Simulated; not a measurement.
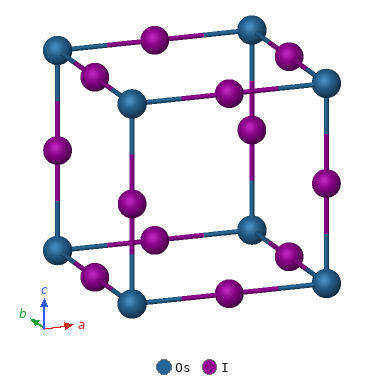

System: OsI₃, space group Pm-3m (No. 221) (cell built by us, not taken from a database). The picture shows the cell.

Structure:
```
CELL_PARAMETERS angstrom
5.53703 0.00000 0.00000
0.00000 5.53703 0.00000
0.00000 0.00000 5.53703
ATOMIC_POSITIONS crystal
Os 0.00000 0.00000 0.00000
I 0.50000 0.00000 0.00000
I 0.00000 0.00000 0.50000
I 0.00000 0.50000 0.00000
```

Calculation: plane-wave density functional theory, PAW datasets, Gaussian smearing 0.05 eV: magnetic starts at the geometry given; energies counted from the first row's state on a like mesh; signs (u up, d down) over the magnetic atoms in order; propagation vectors in reciprocal vectors of the given cell. Level: PBE+U, collinear spin. Hubbard U_eff: Os 2 eV.

| setting | value |
| --- | --- |
| PAW set | soft_2 |
| wave cutoff | 420 eV |
| k mesh of first row | 6×6×6 |

Key: 1 = ferromagnetic (signs u); 2 = no spin polarisation; 3 = antiferromagnetic, doubled cell, propagation vector 0, 0, 1/2 (signs ud); 4 = antiferromagnetic, doubled cell, propagation vector 0, 1/2, 1/2 (signs ud); 5 = small parallel starting moments (signs u).

Predict the energy relative to the first start of each magnetic start.

Among these starts the lowest are no. 1 and no. 5, which are equal within what the calculation resolves; the next, no. 4, is 5 meV/atom higher.

| magnetic start | energy relative to the first start (meV/atom) | largest moment (μB) | pressure (GPa) |
| --- | --- | --- | --- |
| no. 1 | 0 | 1.762 | 0.00 |
| no. 2 | 111 | 0.000 | −1.47 |
| no. 3 | 7 | 2.141 | 0.52 |
| no. 4 | 5 | 1.708 | 0.45 |
| no. 5 | 0 | 1.762 | 0.00 |

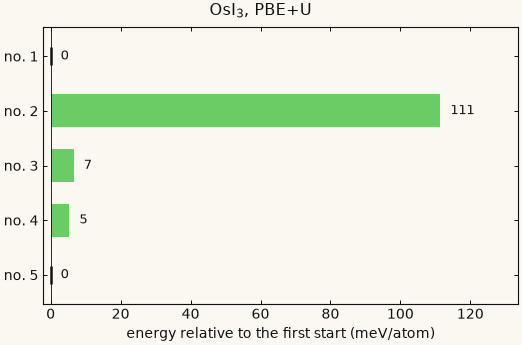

Timing: 5 of the runs behind this (PBE+U single point; inputs of 4 to 8 atoms) took 6.6 s to 2.5 min of wall time each (median 16 s), on 2 threads of Arm Neoverse V2. Launch command: `dft run input.yaml --threads 2 --pin off --max-ram 2662MiB --backend cpu --events-out ev --progress --plain --runs-dir out`. The hosts were shared with other jobs. The program was a development build.
